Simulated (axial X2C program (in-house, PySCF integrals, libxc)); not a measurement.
## Run report: RhSe⁺, relativistic diatomic calculation

System: RhSe⁺, single determinant with M_S = 2 and |Λ| = 2.
Method: PBE0, spin-free X2C-1e, Rh dyall-cv3z, Se dyall-cv3z (cores contracted) (axial X2C program (in-house, PySCF integrals, libxc)).

### Input file
```
{"zs": [45, 34], "q": 1, "bas": ["dyall-cv3z", "dyall-cv3z"], "levels": ["PBE0", "HF", "PBE"], "cc": true, "r0": 2.17, "thr": -2.0, "nmax": 90, "npts": 10, "nst": 2, "ntry": 6}
```

The line is the task of a batch: nuclear charges, charge, bases, the levels to run, a first guess of the distance and further settings. This report covers PBE0 without spin-orbit coupling. The log is that of the reference distance 2.263 Å, started from orbitals converged before.

Launched within a batch (the task file carries these settings):
```bash
python <driver script> task.json out
```

### Output
```
spin-free X2C-1e  PBE0
basis functions 252  fitting functions 1260  grid points 5804
iter        total energy     max residual
   1      -7212.772455222     4.75e-05
   2      -7212.772455239     4.21e-05
   3      -7212.772455245     4.06e-05
   4      -7212.772455246     3.51e-05
   5      -7212.772455254     5.11e-06
converged
one-electron -10670.26836435  Coulomb 3327.56325987  exact exchange -56.04827570  xc functional -171.79244348  nuclear repulsion 357.77336841
```

### The points of the curve

```csv
R (Å),E (hartree),"dipole (D; origin at the first atom, positive when the second is positive)",highest filled (eV),lowest empty (eV)
2.127,−7212.767221,2.03,−13.56,−10.23
2.195,−7212.771442,2.17,−13.61,−10.09
2.263,−7212.772455,2.33,−13.64,−9.95
2.342,−7212.770843,2.54,−13.62,−9.80
2.421,−7212.767280,2.76,−13.59,−9.75
```

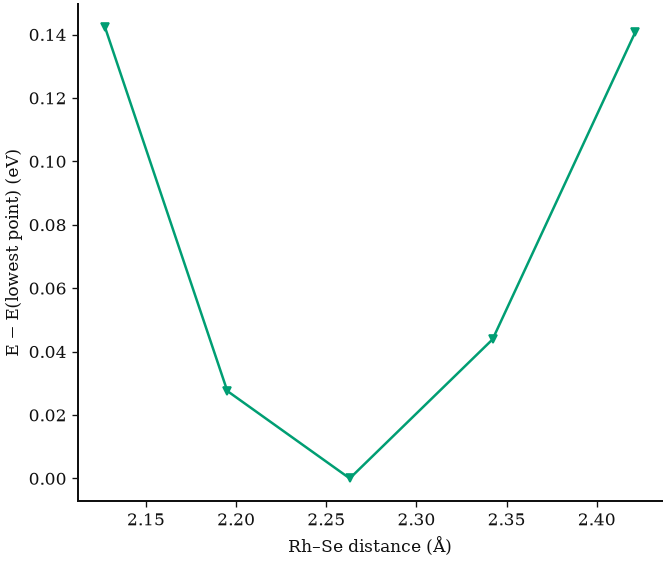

Energy at 5 bond lengths, for one set of occupations held fixed; the line joins the points. A polynomial of degree 3 through 5 points gives rₑ = 2.256 Å, ωₑ = 288.2 cm⁻¹ and Bₑ = 0.07366 cm⁻¹. The minimum lies 2.72 eV below Rh⁺ + Se, each computed as one determinant at the same level.

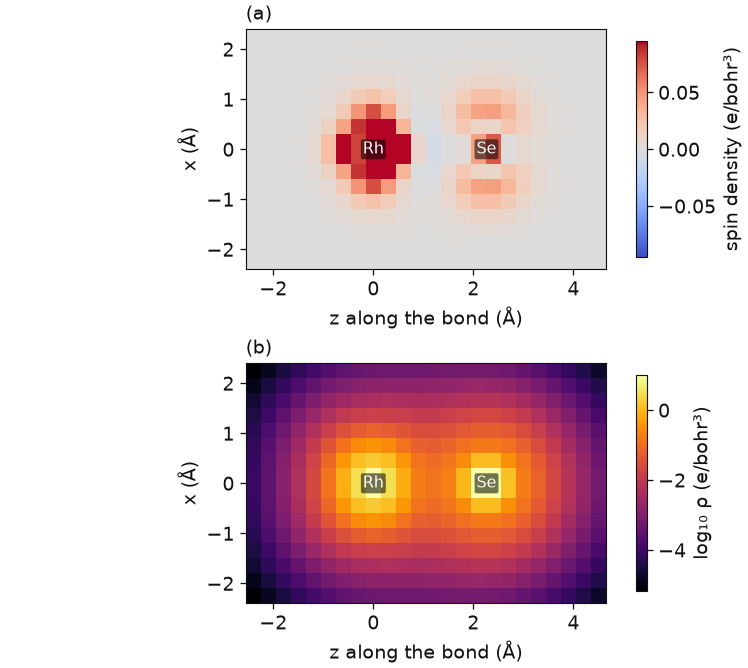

(a) spin density; (b) electron density on a logarithmic scale, in a plane that holds the axis, at 2.26 Å, on points 0.3 Å apart (one half computed, the other mirrored); the structure near the nuclei is finer than these points.

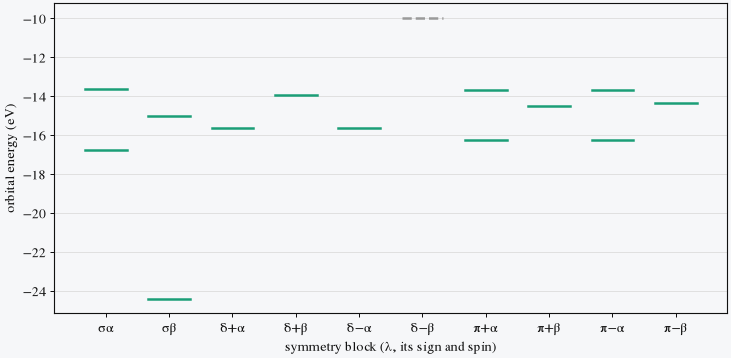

Orbital energies near the frontier at 2.26 Å, filled (solid) and empty (dashed); a label such as π−α means λ = −1 and α spin. The highest filled orbital (σα; 46 % Se p, 27 % Rh d) lies at −13.64 eV, the lowest empty one (δ−β; 100 % Rh d) at −9.95 eV.

### Summary

- outcome: converged
- bond length rₑ: 2.256 Å
- ωₑ: 288.2 cm⁻¹
- energy at the minimum: −7212.77247 hartree
- depth below the fragments: 2.72 eV
- largest ⟨S²⟩ along the curve: 6.01
- hardware: 1 thread of Arm Neoverse V1, 24 GiB of memory available, shared host
- wall time: 11 s
- peak memory: 0.98 GiB

### Remarks

Caveats: 5 of the 10 points asked for were kept.
